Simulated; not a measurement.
**Ti4Pb: a trial structure relaxed**

Where does this trial cell of Ti4Pb go when cell and atoms are let free?

Program: an electronic-structure code. Level of theory: DFT PBE, scalar-relativistic, plane waves, PAW. These are calculated values, not measurements.

2 further runs of the same task are left out: 1 that didn't finish, 1 set aside as unsound or not needed.

### Step 1. The system as given

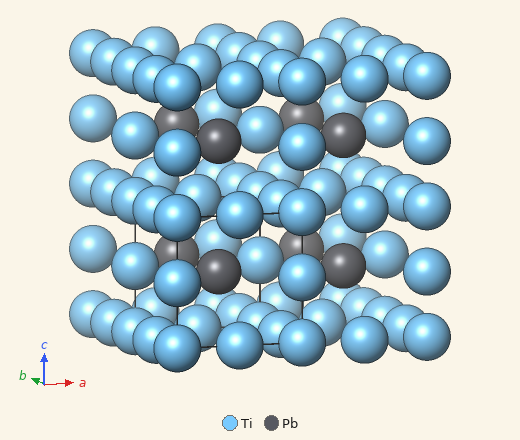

The starting structure, seen slightly off an axis (titanium blue, lead dark grey). 2×2×2 cells are drawn. Atoms on the faces are drawn again on the opposite ones.

Coordinates:

```xyz
5
Lattice="4.5607 0.0000 0.0000 0.0000 4.5607 0.0000 0.0000 0.0000 4.5607" Properties=species:S:1:pos:R:3 pbc="T T T"
Ti    0.0000    0.0000    0.0000
Ti    2.2804    0.0000    0.0000
Ti    0.0000    2.2804    0.0000
Ti    0.0000    0.0000    2.2804
Pb    2.2804    2.2804    2.2804
```

A structure generator made this guess: random cell by space group and Wyckoff sites (Pm-3m, No. 221). The dimensions are guesses.

### Step 2. The guess as it stands, on a coarse mesh

input.yaml reads:

```yaml
crystal:
  lattice:
    - [4.56071358, 0.0, 0.0]
    - [0.0, 4.56071358, 0.0]
    - [0.0, 0.0, 4.56071358]
  atoms:
    - { symbol: Ti, position: [0.0, 0.0, 0.0] }
    - { symbol: Ti, position: [0.5, 0.0, 0.0] }
    - { symbol: Ti, position: [0.0, 0.5, 0.0] }
    - { symbol: Ti, position: [0.0, 0.0, 0.5] }
    - { symbol: Pb, position: [0.5, 0.5, 0.5] }
basis:
  ecutwfc: 420
kpoints:
  mp_grid: { grid: [4, 4, 4] }
hamiltonian:
  xc: pbe
scf:
  occupations: { method: gaussian, width: 0.1 }
  lower_state_search: "off"
output:
  forces: true
  stress: true
  eigenvalues: true
```

Launch:

```sh
$ dft run input.yaml --threads 1 --pin off --max-ram 2560MiB --backend cpu --events-out ev --progress --plain --runs-dir out
```

Standard output (excerpt; [...] marks lines left out):

```text
[...]
SCF converged after 7 iterations
Free energy (F): -21901.370594 eV
[...]
E sigma→0 (E₀):  -21901.354164 eV
Entropy (-TS):   -0.032859 eV (-6.572 meV/atom)
Fermi energy:    13.298402 eV
[...]
--- Forces (eV/Å), atoms counted from 1 ---
  atom   1  Ti    -0.00000000     0.00000000     0.00000000
  atom   2  Ti     0.00000000    -0.00000000    -0.00000000
  atom   3  Ti     0.00000000    -0.00000000     0.00000000
  atom   4  Ti     0.00000000     0.00000000    -0.00000000
  atom   5  Pb     0.00000000     0.00000000     0.00000000
[...]
--- Stress (GPa, compression-positive) ---
        6.890897       0.000000       0.000000
        0.000000       6.890897       0.000000
        0.000000       0.000000       6.890897
  P = ⅓ Tr σ = 6.8909 GPa (68.909 kbar)
--- Band table (eV; the first three rows and the last of 10) ---
[...]
```

Wall time 2.3 s (1 thread of Arm Neoverse V2, shared host); peak memory 0.35 GiB.

Read-out: pressure 6.9 GPa, largest force 0.00 eV/Å, gap on this mesh none (metal). A guess like this is first relaxed loosely on the coarse mesh.

### Step 3. Rough relaxation on the coarse mesh

Changes to input.yaml since step 2:

```diff
@@ -24 +24,6 @@
   eigenvalues: true
+relax:
+  adjacent_minimum: "off"
+  f_tol: 0.04
+  max_steps: 70
+  cell: { stress_tol: 0.4 }
```

Launch:

```sh
$ dft run input.yaml --threads 1 --pin off --max-ram 2560MiB --backend cpu --events-out ev --progress --plain --runs-dir out
```

Standard output:

```text
Warning: RAYON_NUM_THREADS=1 ignored (pool sized by the plan → 1); use --threads N
Engine: dft, aarch64-unknown-linux-gnu
Pseudopotentials: kind: paw
Pseudopotential: Ti, paw, valence charge 12, recommended cutoff 420 eV (normal), Ti.paw
Pseudopotential: Pb, paw, valence charge 14, recommended cutoff 420 eV (normal), Pb.paw
Functional definition: PBE
  parameter kappa = 0.804
  parameter beta = 0.06672455060314922
  exchange = pbe_x(kappa = kappa, mu = beta*pi^2/3)
  correlation = pbe_c(beta = beta)
Crystal: 5 atoms, lattice volume = 94.863 Å³
Basis set: ecut = 420 eV, 1863 PW (Γ), exchange–correlation on 64×64×64 points (8 copies of the dense FFT grid, shifted against one another)
Bands: 38, of which v1, the nominal top of the filled ones, is band 31 counted from 1 (30 counted from 0)
Symmetry: 48 space group operations
Space group: Pm-3m (ITA 221), of the structure as read, at distance tolerance 4.6e-5 Å
k-points: 10 of 64
Non-local potential: Ti, projectors of the file, l = 0: 3, l = 1: 2, l = 2: 3, l = 3: 1
Non-local potential: Pb, projectors of the file, l = 0: 2, l = 1: 2, l = 2: 2, l = 3: 2
PAW form: soft (Blöchl's): semilocal exchange-correlation on the pseudo side does not see the compensation charge
PAW one-centre angular grid: Ti, 590 points (default); XC on 64 Gauss nodes
PAW one-centre angular grid: Pb, 590 points (default); XC on 64 Gauss nodes
Initial density: superposition of atomic densities (neutral atoms: chi_scale 0, normalization atom), corrected by the library's trained network
Initial wavefunctions: pseudopotential atomic-orbital guess
Functional: x = pbe(κ = 0.804, μ = 0.2195149727645171), c = pbe(β = 0.06672455060314922)
SCF iter   1: F=—  HF=-21901.374930 eV  |F-HF|=—  |Δ(HF+E_count)|=         —  Δρ=8.53e-3  dr2=4.69e-2  ethr=1.77e-3  ⟨swp⟩=6.0  Hψ=1631  notcnv=0
preconditioner: auto → Kerker (q_TF=auto, 2.542 Å⁻¹)  [metal: Δε(μ)=0.068 eV  Ē_g=8.265 eV  σ=0.100 eV  W_gap=0.35  n_scr=26 (ndim 8)  ℏωp=20.9 eV  f_vac=0.000  D(μ)=6.36/eV (n_scr^D=80)]
SCF iter   2: F=—  HF=-21901.371395 eV  |F-HF|=—  |Δ(HF+E_count)|=   3.53e-3  Δρ=4.86e-3  dr2=9.91e-3  ethr=7.57e-5  ⟨swp⟩=1.7  Hψ=487  notcnv=0
SCF iter   3: F=—  HF=-21901.371024 eV  |F-HF|=—  |Δ(HF+E_count)|=   3.72e-4  Δρ=1.55e-3  dr2=2.85e-3  ethr=1.60e-5  ⟨swp⟩=2.0  Hψ=535  notcnv=0
SCF iter   4: F=—  HF=-21901.370751 eV  |F-HF|=—  |Δ(HF+E_count)|=   2.73e-4  Δρ=3.08e-4  dr2=7.00e-5  ethr=4.60e-6  ⟨swp⟩=2.0  Hψ=438  notcnv=0
SCF iter   5: F=—  HF=-21901.370594 eV  |F-HF|=—  |Δ(HF+E_count)|=   1.57e-4  Δρ=7.80e-5  dr2=6.64e-6  ethr=1.13e-7  ⟨swp⟩=2.0  Hψ=450  notcnv=0
SCF iter   6: F=—  HF=-21901.370594 eV  |F-HF|=—  |Δ(HF+E_count)|=   1.49e-7  Δρ=1.95e-5  dr2=5.21e-7  ethr=1.07e-8  ⟨swp⟩=2.0  Hψ=427  notcnv=0
SCF iter   7: F=-21901.370594 eV  HF=-21901.370594 eV  |F-HF|=6.43e-8  |Δ(HF+E_count)|=   2.27e-8  Δρ=8.91e-6  dr2=8.70e-8  ethr=1.61e-10  ⟨swp⟩=9.4  Hψ=1487  notcnv=0
SCF 1 converged in 7 iterations: F = -21901.370594 eV  dr2 = 8.70e-8
relax step   1: F+E_penalty+E_count = -21901.37059379 eV  Δ(F+E_penalty+E_count) = +0.000e0 eV  max|allowed force component| = 2.397e-28 eV/Å  Δτ_max = 0.0000 Å  P = +6.891 GPa  Ω = 94.863 Å³  (7 SCF iters, dr2 threshold 1.00e-7 eV, accepted)
Crystal: 5 atoms, lattice volume = 100.848 Å³
Basis set: ecut = 420 eV, 1935 PW (Γ), exchange–correlation on 64×64×64 points (8 copies of the dense FFT grid, shifted against one another)
Initial density: handed on by an earlier stage of this run
Initial wavefunctions: those handed on with the density
iter 1 solved again at ethr=1.05e-3 eV; its pass at ethr=3.10e-3 eV (dr2=6.49e-1 eV) is discarded
SCF iter   1: F=—  HF=-21901.626553 eV  |F-HF|=—  |Δ(HF+E_count)|=         —  Δρ=1.53e-2  dr2=6.58e-1  ethr=1.05e-3  ⟨swp⟩=1.0  Hψ=2026  notcnv=0
preconditioner: auto → Kerker (q_TF=auto, 2.516 Å⁻¹)  [metal: Δε(μ)=0.067 eV  Ē_g=8.226 eV  σ=0.100 eV  W_gap=0.36  n_scr=26 (ndim 8)  ℏωp=20.3 eV  f_vac=0.000  D(μ)=8.09/eV (n_scr^D=80)]
SCF iter   2: F=—  HF=-21901.555577 eV  |F-HF|=—  |Δ(HF+E_count)|=   7.10e-2  Δρ=5.90e-3  dr2=1.43e-1  ethr=1.05e-3  ⟨swp⟩=2.2  Hψ=483  notcnv=0
SCF iter   3: F=—  HF=-21901.529033 eV  |F-HF|=—  |Δ(HF+E_count)|=   2.65e-2  Δρ=2.61e-3  dr2=2.43e-2  ethr=2.31e-4  ⟨swp⟩=2.1  Hψ=535  notcnv=0
SCF iter   4: F=—  HF=-21901.524212 eV  |F-HF|=—  |Δ(HF+E_count)|=   4.82e-3  Δρ=7.17e-4  dr2=9.45e-4  ethr=3.92e-5  ⟨swp⟩=2.0  Hψ=483  notcnv=0
SCF iter   5: F=—  HF=-21901.524042 eV  |F-HF|=—  |Δ(HF+E_count)|=   1.70e-4  Δρ=2.04e-4  dr2=3.35e-5  ethr=1.52e-6  ⟨swp⟩=2.0  Hψ=499  notcnv=0
SCF iter   6: F=—  HF=-21901.524099 eV  |F-HF|=—  |Δ(HF+E_count)|=   5.69e-5  Δρ=4.96e-5  dr2=3.07e-6  ethr=5.40e-8  ⟨swp⟩=3.0  Hψ=752  notcnv=0
SCF iter   7: F=-21901.524100 eV  HF=-21901.524100 eV  |F-HF|=7.32e-8  |Δ(HF+E_count)|=   3.86e-7  Δρ=1.38e-5  dr2=2.23e-7  ethr=8.06e-10  ⟨swp⟩=7.9  Hψ=1606  notcnv=0
SCF 2 converged in 7 iterations: F = -21901.524100 eV  dr2 = 2.23e-7
relax step   2: F+E_penalty+E_count = -21901.52409962 eV  Δ(F+E_penalty+E_count) = -1.535e-1 eV  max|allowed force component| = 1.342e-29 eV/Å  Δτ_max = 0.0000 Å  P = +1.640 GPa  Ω = 100.848 Å³  energy of the carried Pulay correction = -1.036e-3 eV  (7 SCF iters, dr2 threshold 5.00e-7 eV, accepted)
Crystal: 5 atoms, lattice volume = 102.874 Å³
Basis set: ecut = 420 eV, 2007 PW (Γ), exchange–correlation on 64×64×64 points (8 copies of the dense FFT grid, shifted against one another)
iter 1 solved again at ethr=1.01e-4 eV; its pass at ethr=3.10e-3 eV (dr2=6.25e-2 eV) is discarded
SCF iter   1: F=—  HF=-21901.544902 eV  |F-HF|=—  |Δ(HF+E_count)|=         —  Δρ=4.66e-3  dr2=6.29e-2  ethr=1.01e-4  ⟨swp⟩=1.2  Hψ=1817  notcnv=0
preconditioner: auto → Kerker (q_TF=auto, 2.507 Å⁻¹)  [metal: Δε(μ)=0.091 eV  Ē_g=8.049 eV  σ=0.100 eV  W_gap=0.47  n_scr=26 (ndim 8)  ℏωp=20.1 eV  f_vac=0.000  D(μ)=6.81/eV (n_scr^D=80)]
SCF iter   2: F=—  HF=-21901.537805 eV  |F-HF|=—  |Δ(HF+E_count)|=   7.10e-3  Δρ=1.68e-3  dr2=1.14e-2  ethr=1.01e-4  ⟨swp⟩=2.0  Hψ=446  notcnv=0
SCF iter   3: F=—  HF=-21901.535670 eV  |F-HF|=—  |Δ(HF+E_count)|=   2.13e-3  Δρ=8.33e-4  dr2=2.90e-3  ethr=1.84e-5  ⟨swp⟩=2.0  Hψ=450  notcnv=0
SCF iter   4: F=—  HF=-21901.535041 eV  |F-HF|=—  |Δ(HF+E_count)|=   6.30e-4  Δρ=2.44e-4  dr2=1.06e-4  ethr=4.68e-6  ⟨swp⟩=2.0  Hψ=463  notcnv=0
SCF iter   5: F=—  HF=-21901.535123 eV  |F-HF|=—  |Δ(HF+E_count)|=   8.24e-5  Δρ=6.62e-5  dr2=3.87e-6  ethr=1.71e-7  ⟨swp⟩=2.0  Hψ=469  notcnv=0
SCF iter   6: F=-21901.535123 eV  HF=-21901.535123 eV  |F-HF|=7.55e-8  |Δ(HF+E_count)|=   1.55e-7  Δρ=1.64e-5  dr2=3.35e-7  ethr=8.06e-10  ⟨swp⟩=7.4  Hψ=1636  notcnv=0
SCF 3 converged in 6 iterations: F = -21901.535123 eV  dr2 = 3.35e-7
relax step   3: F+E_penalty+E_count = -21901.53512289 eV  Δ(F+E_penalty+E_count) = -1.102e-2 eV  max|allowed force component| = 5.360e-29 eV/Å  Δτ_max = 0.0000 Å  P = +0.181 GPa  Ω = 102.874 Å³  energy of the carried Pulay correction = -1.373e-3 eV  (6 SCF iters, dr2 threshold 5.00e-7 eV, accepted)
Initial wavefunctions: pseudopotential atomic-orbital guess (no wavefunctions were taken with the density)
iter 1 solved again at ethr=1.22e-7 eV; its pass at ethr=3.10e-3 eV (dr2=7.57e-5 eV) is discarded
SCF iter   1: F=—  HF=-21901.535712 eV  |F-HF|=—  |Δ(HF+E_count)|=         —  Δρ=3.42e-4  dr2=3.68e-6  ethr=1.22e-7  ⟨swp⟩=3.7  Hψ=2604  notcnv=0
preconditioner: auto → Resta (q_TF=auto, 2.507 Å⁻¹)  ε∞=7.3  [insulator: Δε(μ)=0.098 eV  Ē_g=7.995 eV  σ=0.100 eV  W_gap=0.50  n_scr=26 (ndim 8)  ℏωp=20.1 eV  f_vac=0.000  D(μ)=6.62/eV (n_scr^D=80)  ε∞_Penn≈7.3]
SCF iter   2: F=—  HF=-21901.536207 eV  |F-HF|=—  |Δ(HF+E_count)|=   4.95e-4  Δρ=1.73e-4  dr2=1.03e-6  ethr=5.94e-9  ⟨swp⟩=2.1  Hψ=485  notcnv=0
SCF iter   3: F=—  HF=-21901.536330 eV  |F-HF|=—  |Δ(HF+E_count)|=   1.24e-4  Δρ=1.49e-5  dr2=1.58e-7  ethr=1.66e-9  ⟨swp⟩=2.3  Hψ=543  notcnv=0
SCF iter   4: F=—  HF=-21901.536331 eV  |F-HF|=—  |Δ(HF+E_count)|=   3.87e-7  Δρ=3.61e-6  dr2=1.28e-8  ethr=2.55e-10  ⟨swp⟩=2.0  Hψ=455  notcnv=0
iter 5 did not close the SCF: its close was put off for the readings that it lacked (scf_convergence_deferred on its scf_iter line)
SCF iter   5: F=-21901.536331 eV  HF=-21901.536331 eV  |F-HF|=2.44e-10  |Δ(HF+E_count)|=   7.89e-9  Δρ=1.04e-6  dr2=1.17e-9  ethr=2.06e-11  ⟨swp⟩=1.9  Hψ=452  notcnv=0
SCF iter   6: F=-21901.536331 eV  HF=-21901.536331 eV  |F-HF|=2.18e-11  |Δ(HF+E_count)|=  4.00e-10  Δρ=2.32e-7  dr2=6.18e-11  ethr=1.89e-12  ⟨swp⟩=3.6  Hψ=1294  notcnv=0
SCF 4 converged in 6 iterations: F = -21901.536331 eV  dr2 = 6.18e-11
relax step   4: F+E_penalty+E_count = -21901.53633054 eV  Δ(F+E_penalty+E_count) = -1.208e-3 eV  max|allowed force component| = 2.169e-29 eV/Å  Δτ_max = 0.0000 Å  P = +0.185 GPa  Ω = 102.874 Å³  stress off target by 1.85e-1 GPa  SCF on the basis re-selected at this cell (its energy is not comparable with the rows above)  (6 SCF iters)
basis re-selected at this cell: Δ(F+E_penalty+E_count) = -1.208e-3 eV, ΔP = +0.003 GPa vs the last step (what re-selecting the basis moved, of the pressure what is left beyond the Pulay correction that the steps carried, after the strain that the cell walked since its last selection, with what the two solves' SCF thresholds leave and, on support functions, any second-order correction that the steps lacked; it is no measure of the basis error at this ecutwfc). This SCF's stress stands 1.85e-1 GPa from its target on what of the cell is left free (relax.cell.stress_tol is 4.00e-1 GPa) and its largest allowed force component is 2.17e-29 eV/Å (relax.f_tol is 4.00e-2 eV/Å): within both
SCF converged after 6 iterations
Free energy (F): -21901.536331 eV
Harris-Foulkes:  -21901.536331 eV  (|F-HF|=2.18e-11)
Internal energy: -21901.503234 eV  (E = F + TS)
E sigma→0 (E₀):  -21901.519782 eV
Entropy (-TS):   -0.033096 eV (-6.619 meV/atom)
Fermi energy:    12.063218 eV
--- Per-component energies (eV) ---
  E_band       = -700.217682
  E_kinetic    = 1392.443797
  E_local      = -4946.150198  (includes V_loc(G=0)·N_el)
  E_nonlocal   = 393.811654
  E_hartree    = 2058.460170
  E_xc         = -609.196827
  E_vxc        = -618.923574  (∫ρ·V_xc dr)
  E_paw        = -14608.170967  (= ΣΔE_a)
  E_vpaw       = -1038.320316  (= ΣTr[D̂ρ^β])
  E_aug_tail   = 0.000485  (compensation charges beyond the density's cutoff)
  E_ewald      = -5582.701348
  E_smearing   = -0.033096  (= −TS)
  E_closure    = 0.000000  (closes the sum)
  Σ components = -21901.536331   (vs F -21901.536331, Δ=0.00e0)
--- Forces (eV/Å), atoms counted from 1 ---
  atom   1  Ti    -0.00000000     0.00000000    -0.00000000
  atom   2  Ti     0.00000000    -0.00000000    -0.00000000
  atom   3  Ti    -0.00000000     0.00000000     0.00000000
  atom   4  Ti    -0.00000000     0.00000000     0.00000000
  atom   5  Pb     0.00000000     0.00000000     0.00000000
  max |Σ_I F_I| component: 3.88e-29 eV/Å
--- Stress (GPa, compression-positive) ---
        0.184610       0.000000       0.000000
        0.000000       0.184610      -0.000000
        0.000000      -0.000000       0.184610
  P = ⅓ Tr σ = 0.1846 GPa (1.846 kbar)
--- Band table (eV; the first three rows and the last of 10) ---
  k-point 0: bands = ["-44.8033", "-44.7049", "-44.7049", "-43.1922", "-21.5197", "-21.5197", "-21.5197", "-21.0926", "-21.0926", "-21.0926", "-21.0615", "-21.0615", "-21.0615", "-19.0744", "-19.0744", "-19.0744", "-4.4597", "-4.4597", "-4.4523", "-4.4523", "-4.4523", "2.8692", "9.5196", "9.7496", "9.7496", "9.7496", "10.5121", "10.5121", "11.3894", "11.3894", "11.4773", "11.4773", "11.4773", "13.2551", "13.2551", "13.2551", "13.4532", "14.3757"]
  k-point 1: bands = ["-44.7888", "-44.7091", "-44.7048", "-43.2067", "-21.5062", "-21.5062", "-21.3093", "-21.0966", "-21.0966", "-21.0934", "-21.0699", "-21.0699", "-21.0379", "-19.3527", "-19.0774", "-19.0774", "-4.4576", "-4.4518", "-4.4517", "-4.4517", "-4.4494", "3.1400", "8.5370", "9.8082", "9.8113", "9.8113", "10.5834", "10.6605", "11.2001", "11.5700", "11.5700", "11.5924", "12.4341", "13.1081", "13.3331", "13.3331", "13.7256", "14.0253"]
  k-point 2: bands = ["-44.7718", "-44.7156", "-44.7048", "-43.2214", "-21.4919", "-21.4919", "-21.1440", "-21.1039", "-21.1039", "-21.0942", "-21.0759", "-21.0759", "-20.8702", "-19.7296", "-19.0805", "-19.0805", "-4.4555", "-4.4513", "-4.4511", "-4.4511", "-4.4391", "3.4853", "7.5133", "9.8335", "9.8335", "9.8710", "10.7786", "10.8216", "12.0108", "12.1353", "12.1911", "12.1911", "12.4933", "12.4933", "12.8432", "12.9596", "13.4427", "13.4893"]
  k-point 9: bands = ["-44.7155", "-44.7155", "-44.7155", "-43.2835", "-21.1618", "-21.1618", "-21.1618", "-21.0483", "-21.0483", "-21.0483", "-20.9334", "-20.8380", "-20.8380", "-19.7643", "-19.7643", "-19.7643", "-4.4616", "-4.4616", "-4.4616", "-4.4293", "-4.4293", "3.9935", "9.5974", "9.5974", "9.5974", "10.4025", "10.4025", "10.4025", "12.4294", "12.4943", "12.4943", "12.4943", "13.3778", "13.3893", "13.3893", "13.3893", "13.6412", "13.6412"]
--- Relaxed structure (3 steps of the walk, 3 accepted, 1 SCFs on fresh bases) ---
  F+E_penalty+E_count = -21901.53633054 eV   max|allowed force component| = 2.169e-29 eV/Å   (the final SCF, on the basis selected at the relaxed cell)
  cell:  # Å, volume = 102.8735 Å³
    - [4.685629061267714, 0.0, 3.851859888774472e-34]
    - [0.0, 4.685629061267714, 5.135813185032629e-34]
    - [1.283953296258157e-34, 5.135813185032629e-34, 4.685629061267714]
  atoms:
    - { symbol: Ti, position: [1.2316703455771236e-35, -2.9032229574508944e-36, -3.6070345834915266e-36] }
    - { symbol: Ti, position: [0.5, 1.0557174390436653e-36, 7.91788079275233e-37] }
    - { symbol: Ti, position: [3.695011036735339e-35, 0.5, 1.2316703455506242e-36] }
    - { symbol: Ti, position: [3.870963943244857e-35, 1.9354819715848505e-36, 0.5] }
    - { symbol: Pb, position: [0.5, 0.5, 0.5] }
```

It took 9.6 s on 1 thread of Arm Neoverse V2, shared host; peak memory 0.37 GiB.

Relaxation path:

```csv
step,E - E(step 1) (eV/cell),largest force component (eV/Å),pressure (GPa),volume (Å³)
1,0.0000,0.0000,6.89,94.86
2,-0.1535,0.0000,1.64,100.85
3,-0.1645,0.0000,0.18,102.87
4,-0.1657,0.0000,0.18,102.87
```

Step 1 is the start. Step 4 repeats the geometry before it on a plane-wave basis chosen anew for that cell, so its energy need not be comparable with the rows above.

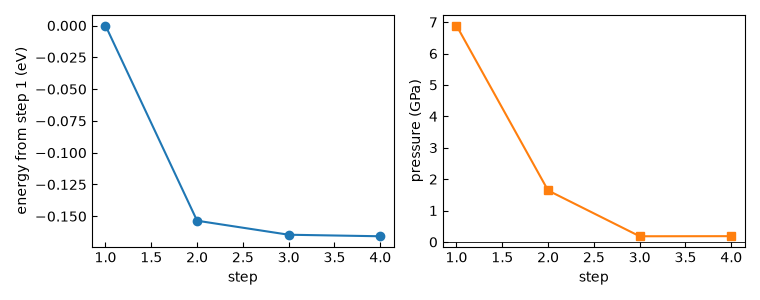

Energy and pressure along the relaxation.

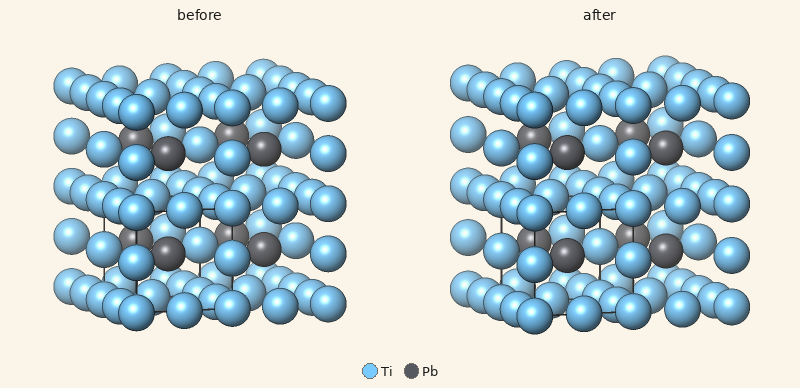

Before and after, at one scale.

|  | before | after | change |
| --- | --- | --- | --- |
| a (Å) | 4.561 | 4.686 | +2.7 % |
| b (Å) | 4.561 | 4.686 | +2.7 % |
| c (Å) | 4.561 | 4.686 | +2.7 % |
| volume (Å³/atom) | 18.97 | 20.57 | +8.4 % |
| shortest distance (Å) | 2.280 | 2.343 | +2.7 % |
| space group (0.01 Å) | Pm-3m | Pm-3m | same |

The run keeps the 48 symmetry operations of the start, so it could not have lowered the symmetry.

### Step 4. Spin check on a coarse mesh

input.yaml reads:

```yaml
crystal:
  lattice:
    - [4.6856290613, 0.0, 0.0]
    - [0.0, 4.6856290613, 0.0]
    - [0.0, 0.0, 4.6856290613]
  atoms:
    - { symbol: Ti, position: [0.0, 0.0, 0.0], spin: 1.0 }
    - { symbol: Ti, position: [0.5, 0.0, 0.0], spin: 1.0 }
    - { symbol: Ti, position: [0.0, 0.5, 0.0], spin: 1.0 }
    - { symbol: Ti, position: [0.0, 0.0, 0.5], spin: 1.0 }
    - { symbol: Pb, position: [0.5, 0.5, 0.5] }
basis:
  ecutwfc: 420
kpoints:
  mp_grid: { grid: [4, 4, 4] }
hamiltonian:
  xc: pbe
scf:
  occupations: { method: gaussian, width: 0.1 }
  lower_state_search: "off"
output:
  forces: true
  stress: true
  eigenvalues: true
  populations: true
magnetization:
  spin_polarized: true
```

Launch:

```sh
$ dft run input.yaml --threads 1 --pin off --max-ram 2560MiB --backend cpu --events-out ev --progress --plain --runs-dir out
```

Standard output (excerpt; [...] marks lines left out):

```text
[...]
SCF converged after 24 iterations
Magnetization: 0.0002 μB (31.0001 up, 30.9999 down)
Absolute magnetization: 0.0002 μB (∫|ρ↑−ρ↓|, with the PAW one-centre terms)
Spin contamination: 0.0000 ħ² per cell (⟨S²⟩ above its minimum at these occupations)
Per-site moments (μB) at R_I (Å): [(-4.29681016260065e-6, 0.966410993893125), (3.205198731241111e-5, 0.966410993893125), (3.2051987312228876e-5, 0.966410993893125), (3.205198731224718e-5, 0.966410993893125), (-4.023752341133583e-6, 1.36671153439012)]
Free energy (F): -21901.536331 eV
[...]
E sigma→0 (E₀):  -21901.519782 eV
Entropy (-TS):   -0.033096 eV (-6.619 meV/atom)
Fermi energy:    12.063222 eV
[...]
--- Forces (eV/Å), atoms counted from 1 ---
  atom   1  Ti    -0.00000000    -0.00000000     0.00000000
  atom   2  Ti    -0.00000000    -0.00000000    -0.00000000
  atom   3  Ti     0.00000000    -0.00000000     0.00000000
  atom   4  Ti     0.00000000     0.00000000    -0.00000000
  atom   5  Pb     0.00000000    -0.00000000     0.00000000
[...]
--- Stress (GPa, compression-positive) ---
        0.184617       0.000000       0.000000
        0.000000       0.184617       0.000000
        0.000000       0.000000       0.184617
  P = ⅓ Tr σ = 0.1846 GPa (1.846 kbar)
--- Band table (eV; the first three rows and the last of 20) ---
[...]
--- Löwdin populations: 5 sites ---
  site symbol       q [e]    m [muB]
     0     Ti     12.0914    -0.0000
     1     Ti     11.5988     0.0001
     2     Ti     11.5988     0.0001
     3     Ti     11.5988     0.0001
     4     Pb     14.7396    -0.0000
  spilling = 0.006009 (of n_electrons = 62.000000)
```

Wall time 13 s (1 thread of Arm Neoverse V2, shared host); peak memory 0.4 GiB.

Per atom:

| atom | Löwdin electrons |
| --- | --- |
| Ti1 | 12.09 |
| Ti2 | 11.60 |
| Ti3 | 11.60 |
| Ti4 | 11.60 |
| Pb5 | 14.74 |

The Löwdin counts miss 0.37 of the 62 electrons, which the atomic orbitals do not span, so they are no charges.

The same cell is solved with trial moments on Ti. The largest site moment that stays is 0.00 μB and the cell's total 0.00 μB. The workflow keeps spin only above 0.25 μB on a site, so the next run goes without spin.

[end of part 1 of 2]
